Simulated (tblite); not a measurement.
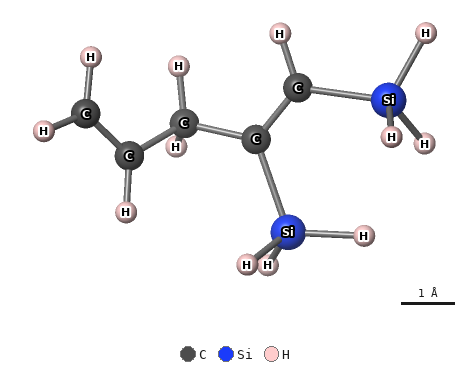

The starting structure (ball-and-stick view, seen at a tilt). Bond lengths as drawn: C–C 1.31 to 1.50 Å, C–H 1.09 to 1.13 Å, C–Si 1.85 to 1.88 Å and H–Si 1.45 to 1.49 Å.

Geometry relaxation of C5H12Si2 (part 1 of 2)

System: C5H12Si2.
Method: GFN2-xTB geometry optimisation, gas phase (tblite 0.8.0).

It belongs to a series of runs on one base structure; here: constitutional isomer.

### Output
```
step      E/eV     max force
  0    -549.56978    1.579
  1    -549.65197    1.015
  2    -549.69666    0.695
  3    -549.73350    0.489
  4    -549.77894    0.528
  5    -549.80066    0.391
  6    -549.82074    0.374
  7    -549.83743    0.303
  8    -549.85452    0.334
  9    -549.87070    0.290
 10    -549.88172    0.238
 11    -549.88818    0.206
 12    -549.89393    0.204
 13    -549.90012    0.226
 14    -549.90566    0.169
 15    -549.90995    0.129
 16    -549.91365    0.160
 17    -549.91713    0.165
 18    -549.91992    0.119
 19    -549.92188    0.102
 20    -549.92334    0.098
 21    -549.92464    0.096
 22    -549.92590    0.115
 23    -549.92713    0.112
 24    -549.92838    0.092
 25    -549.92959    0.096
 26    -549.93049    0.063
 27    -549.93103    0.043
 28    -549.93144    0.050
 29    -549.93189    0.066
 30    -549.93236    0.062
 31    -549.93272    0.041
 32    -549.93298    0.038
 33    -549.93321    0.038
 34    -549.93346    0.039
 35    -549.93369    0.033
 36    -549.93386    0.033
 37    -549.93401    0.036
 38    -549.93417    0.035
 39    -549.93433    0.026
 40    -549.93445    0.024
 41    -549.93456    0.026
 42    -549.93472    0.035
 43    -549.93495    0.041
 44    -549.93521    0.042
 45    -549.93545    0.051
 46    -549.93570    0.044
 47    -549.93599    0.055
 48    -549.93633    0.051
 49    -549.93666    0.041
 50    -549.93699    0.055
 51    -549.93742    0.066
 52    -549.93807    0.100
 53    -549.93890    0.104
 54    -549.93974    0.067
 55    -549.94046    0.064
 56    -549.94115    0.057
 57    -549.94206    0.087
 58    -549.94320    0.087
 59    -549.94427    0.084
 60    -549.94475    0.100
 61    -549.94563    0.088
 62    -549.94630    0.063
 63    -549.94821    0.051
 64    -549.94868    0.053
 65    -549.94922    0.051
 66    -549.94953    0.033
 67    -549.94985    0.034
 68    -549.95019    0.029
 69    -549.95035    0.025
 70    -549.95044    0.022
 71    -549.95050    0.021
 72    -549.95063    0.020
 73    -549.95076    0.019
 74    -549.95085    0.018
 75    -549.95090    0.018
 76    -549.95095    0.018
 77    -549.95102    0.019
 78    -549.95110    0.020
 79    -549.95117    0.030
 80    -549.95124    0.033
 81    -549.95131    0.029
 82    -549.95139    0.019
 83    -549.95145    0.018
 84    -549.95150    0.013
 85    -549.95152    0.011
 86    -549.95155    0.011
 87    -549.95158    0.011
 88    -549.95162    0.015
 89    -549.95165    0.016
 90    -549.95168    0.015
 91    -549.95172    0.012
 92    -549.95176    0.011
 93    -549.95179    0.012
 94    -549.95181    0.011
 95    -549.95184    0.014
 96    -549.95187    0.015
 97    -549.95191    0.013
 98    -549.95194    0.014
 99    -549.95197    0.018
100    -549.95202    0.018
101    -549.95209    0.022
102    -549.95217    0.021
103    -549.95224    0.023
104    -549.95231    0.020
105    -549.95241    0.021
106    -549.95255    0.028
107    -549.95269    0.027
108    -549.95282    0.038
109    -549.95295    0.027
110    -549.95312    0.034
111    -549.95332    0.036
112    -549.95346    0.030
113    -549.95355    0.022
114    -549.95361    0.019
115    -549.95368    0.021
116    -549.95378    0.027
117    -549.95389    0.020
118    -549.95394    0.009
119    -549.95396    0.009
```

### Trajectory as extended XYZ (Å, eV, eV/Å), 12 of the 120 frames kept, from step=0 to step=119
```
19
Properties=species:S:1:pos:R:3:forces:R:3 step=0 energy=-549.56978
C    -2.7279    1.5576   -0.0087   -0.5930   1.1000  -0.0470
C    -2.1771    0.3813    0.1579    0.1500  -0.0400   0.0130
C    -1.1829   -0.0754   -0.8702   -0.9720  -1.2440  -0.0480
C     0.1542   -0.2989   -0.2837   -0.1230  -0.5810   0.4440
Si    0.4219   -1.5607    1.0807   -0.7470  -0.4960   0.0620
C     1.1735    0.3996   -0.7252    0.8890   0.9560  -0.4930
Si    2.8968    0.2206   -0.0820    0.8640   0.0970  -0.1600
H    -3.4555    1.9986    0.6819    0.3950  -0.2140  -0.4290
H    -2.4482    2.1328   -0.8984   -0.3650  -0.0050   0.5550
H    -2.4232   -0.2238    1.0309    0.2990  -0.0530  -0.4420
H    -1.0774    0.6673   -1.6666   -0.3420  -0.1640  -0.0200
H    -1.5845   -1.0458   -1.2826    0.4260   0.7130   0.1020
H    -0.2866   -2.7792    0.6115    0.1470   0.1320   0.1740
H     1.8382   -1.8444    1.2970   -0.3250  -0.1290   0.2430
H    -0.2798   -1.0292    2.2593    0.1840  -0.1120   0.0670
H     1.0428    1.1468   -1.5057   -0.1730  -0.0400  -0.0450
H     3.2402   -1.1892   -0.1689    0.3300  -0.1980  -0.1420
H     3.0209    0.6211    1.3147    0.0260   0.1670   0.0840
H     3.8445    0.9302   -0.9494   -0.0690   0.1100   0.0820
19
Properties=species:S:1:pos:R:3:forces:R:3 step=11 energy=-549.88818
C    -2.7518    1.6036   -0.0069   -0.0320   0.0520   0.0200
C    -2.1715    0.4249    0.1133   -0.0230  -0.0090  -0.0830
C    -1.1958   -0.0990   -0.8942    0.0880  -0.0700   0.1010
C     0.1754   -0.3024   -0.2826    0.0320  -0.0780   0.0470
Si    0.3068   -1.6064    1.0915    0.0640   0.0570   0.0160
C     1.2205    0.4046   -0.7178   -0.0190   0.0120  -0.0020
Si    2.9969    0.2292   -0.1284   -0.0450  -0.0120   0.0310
H    -3.4577    1.9904    0.7042   -0.0490  -0.0470   0.1510
H    -2.5511    2.2532   -0.8424    0.0460  -0.0140  -0.0680
H    -2.3784   -0.2236    0.9574    0.0190   0.0790  -0.0710
H    -1.1538    0.5974   -1.7421    0.0810  -0.1650   0.0920
H    -1.5359   -1.0792   -1.2488   -0.0770   0.0790  -0.0510
H    -0.3495   -2.8443    0.6519   -0.1070   0.0730   0.0100
H     1.6940   -1.9329    1.4179   -0.0080  -0.0200  -0.0540
H    -0.2776   -1.0838    2.3324   -0.1250  -0.0260  -0.0550
H     1.0347    1.1459   -1.4928    0.0410  -0.0270  -0.0270
H     3.4106   -1.1718   -0.2305    0.0750   0.0020  -0.0370
H     3.0780    0.6710    1.2644    0.0610   0.0300   0.0430
H     3.8966    1.0327   -0.9542   -0.0210   0.0810  -0.0630
19
Properties=species:S:1:pos:R:3:forces:R:3 step=22 energy=-549.92590
C    -2.7504    1.6132   -0.0046   -0.0190   0.0330   0.0050
C    -2.1564    0.4393    0.0930   -0.0170   0.0310   0.0120
C    -1.1756   -0.1169   -0.8894    0.0030  -0.0430  -0.0170
C     0.1880   -0.3284   -0.2663    0.0190   0.0270   0.0220
Si    0.2778   -1.6181    1.1149   -0.0430   0.0080  -0.0320
C     1.2343    0.3781   -0.7012    0.0450  -0.0090  -0.0250
Si    3.0257    0.2502   -0.1329   -0.0380   0.0270  -0.0250
H    -3.4482    1.9570    0.7387   -0.0350  -0.0020   0.0520
H    -2.5839    2.2891   -0.8258    0.0840  -0.0240  -0.0750
H    -2.3731   -0.2000    0.9377    0.0340  -0.0380   0.0320
H    -1.0950    0.5431   -1.7570   -0.0190   0.0370   0.0140
H    -1.5550   -1.0867   -1.2305    0.0330  -0.0110  -0.0170
H    -0.4557   -2.8066    0.6663   -0.0280  -0.0320  -0.0160
H     1.6593   -1.9789    1.4199   -0.0070  -0.0070   0.0020
H    -0.3705   -1.1064    2.3260    0.0080   0.0250   0.0270
H     1.0535    1.1024   -1.4962    0.0090  -0.0470   0.0310
H     3.5144   -1.1258   -0.2739    0.0060   0.0270   0.0070
H     3.1472    0.6928    1.2596    0.0150  -0.0160  -0.0050
H     3.8538    1.1120   -0.9857   -0.0510   0.0120   0.0070
19
Properties=species:S:1:pos:R:3:forces:R:3 step=32 energy=-549.93298
C    -2.7412    1.6079   -0.0033    0.0110   0.0170   0.0000
C    -2.1517    0.4324    0.1008   -0.0040   0.0040   0.0100
C    -1.1719   -0.1170   -0.8873   -0.0050  -0.0030   0.0040
C     0.1863   -0.3292   -0.2564    0.0180  -0.0230  -0.0250
Si    0.2485   -1.6248    1.1187    0.0080   0.0040   0.0050
C     1.2383    0.3628   -0.6988    0.0140  -0.0060   0.0050
Si    3.0293    0.2620   -0.1337    0.0070   0.0040   0.0020
H    -3.4400    1.9627    0.7353    0.0060   0.0090  -0.0010
H    -2.5524    2.2666   -0.8352   -0.0070   0.0050  -0.0170
H    -2.3553   -0.2047    0.9512   -0.0070  -0.0200  -0.0080
H    -1.0928    0.5547   -1.7468   -0.0070   0.0090   0.0150
H    -1.5420   -1.0853   -1.2403   -0.0080  -0.0130  -0.0140
H    -0.5018   -2.8042    0.6630    0.0000   0.0260   0.0150
H     1.6288   -1.9987    1.4155   -0.0030  -0.0200   0.0010
H    -0.3821   -1.0979    2.3344    0.0090  -0.0070   0.0050
H     1.0607    1.0733   -1.5052   -0.0080  -0.0040   0.0100
H     3.5511   -1.1016   -0.2829   -0.0030   0.0360  -0.0080
H     3.1726    0.6907    1.2620   -0.0140  -0.0070  -0.0260
H     3.8058    1.1596   -0.9986   -0.0090  -0.0120   0.0260
19
Properties=species:S:1:pos:R:3:forces:R:3 step=43 energy=-549.93495
C    -2.7300    1.6081   -0.0056    0.0000   0.0020   0.0000
C    -2.1518    0.4267    0.1016    0.0140   0.0070   0.0140
C    -1.1722   -0.1221   -0.8878   -0.0180   0.0200   0.0140
C     0.1873   -0.3412   -0.2589   -0.0170   0.0000  -0.0140
Si    0.2485   -1.6289    1.1247    0.0060   0.0030   0.0020
C     1.2374    0.3525   -0.7034   -0.0130   0.0050   0.0260
Si    3.0268    0.2713   -0.1359    0.0360  -0.0140   0.0150
H    -3.4238    1.9758    0.7317    0.0020  -0.0090  -0.0090
H    -2.5385    2.2587   -0.8444    0.0040   0.0000   0.0180
H    -2.3604   -0.2127    0.9498    0.0000   0.0150  -0.0130
H    -1.0935    0.5627   -1.7373    0.0150  -0.0300  -0.0020
H    -1.5478   -1.0840   -1.2521    0.0090  -0.0190  -0.0070
H    -0.5306   -2.7921    0.6787    0.0000  -0.0010   0.0120
H     1.6237   -2.0313    1.4150   -0.0230   0.0010  -0.0200
H    -0.3653   -1.0924    2.3458    0.0200   0.0030  -0.0100
H     1.0537    1.0646   -1.5058   -0.0020   0.0050  -0.0230
H     3.5710   -1.0812   -0.3004   -0.0100   0.0200   0.0020
H     3.1588    0.6886    1.2641   -0.0130  -0.0100  -0.0210
H     3.7969    1.1861   -0.9874   -0.0110   0.0020   0.0170
19
Properties=species:S:1:pos:R:3:forces:R:3 step=54 energy=-549.93974
C    -2.6897    1.6194   -0.0083   -0.0450  -0.0320  -0.0380
C    -2.1460    0.4206    0.0913    0.0210   0.0110   0.0140
C    -1.1742   -0.1496   -0.8955   -0.0290   0.0400   0.0130
C     0.1844   -0.3631   -0.2662   -0.0320   0.0140  -0.0250
Si    0.2487   -1.6362    1.1311    0.0380   0.0190  -0.0160
C     1.2246    0.3413   -0.7169   -0.0020  -0.0100   0.0360
Si    3.0051    0.2940   -0.1268    0.0580  -0.0110   0.0230
H    -3.3936    1.9919    0.7177    0.0510   0.0000   0.0130
H    -2.4766    2.2739   -0.8389    0.0070  -0.0170   0.0120
H    -2.3746   -0.2142    0.9388    0.0020  -0.0030  -0.0420
H    -1.0827    0.5265   -1.7507   -0.0490  -0.0320  -0.0110
H    -1.5541   -1.1135   -1.2509   -0.0070   0.0110   0.0110
H    -0.6157   -2.7656    0.7607   -0.0150   0.0290   0.0080
H     1.6128   -2.1260    1.3262   -0.0120   0.0140   0.0020
H    -0.2504   -1.0344    2.3744    0.0200  -0.0190  -0.0230
H     1.0351    1.0454   -1.5256   -0.0080  -0.0140  -0.0040
H     3.5975   -1.0300   -0.3489   -0.0100   0.0220   0.0190
H     3.0776    0.6527    1.2927    0.0210  -0.0220   0.0000
H     3.7619    1.2763   -0.9116   -0.0100   0.0020   0.0070
19
Properties=species:S:1:pos:R:3:forces:R:3 step=65 energy=-549.94922
C    -2.6203    1.6312   -0.0176   -0.0360  -0.0130  -0.0330
C    -2.1432    0.4041    0.0660    0.0110  -0.0140   0.0020
C    -1.1999   -0.2024   -0.9257    0.0140  -0.0190   0.0030
C     0.1643   -0.3845   -0.2976    0.0100   0.0030   0.0040
Si    0.2709   -1.6283    1.1233   -0.0280   0.0100  -0.0010
C     1.2006    0.3342   -0.7350    0.0030  -0.0090  -0.0280
Si    2.9639    0.3324   -0.0837   -0.0350   0.0040  -0.0070
H    -3.2998    2.0352    0.7140    0.0350   0.0040   0.0150
H    -2.3654    2.2790   -0.8407   -0.0090   0.0170   0.0020
H    -2.4044   -0.2343    0.8999   -0.0010   0.0050   0.0200
H    -1.1319    0.4373   -1.8102    0.0130  -0.0160   0.0110
H    -1.5887   -1.1798   -1.2288    0.0160   0.0040  -0.0120
H    -0.7680   -2.6494    0.9308    0.0080   0.0100  -0.0150
H     1.5834   -2.2745    1.1398   -0.0150   0.0030  -0.0040
H     0.0230   -0.9477    2.3980    0.0100   0.0080   0.0120
H     1.0198    1.0134   -1.5667   -0.0080   0.0170   0.0190
H     3.6368   -0.9315   -0.4022    0.0020   0.0110  -0.0070
H     2.9703    0.5400    1.3666    0.0140  -0.0020   0.0090
H     3.6787    1.4352   -0.7378   -0.0050  -0.0220   0.0100
```

Run time: the GFN2-xTB geometry optimisation behind this (19 atoms in its input) took 1.6 s of wall time on one thread of Arm Neoverse N1, with a peak memory of 0.18 GiB. The host was shared with other jobs, which can slow a run.
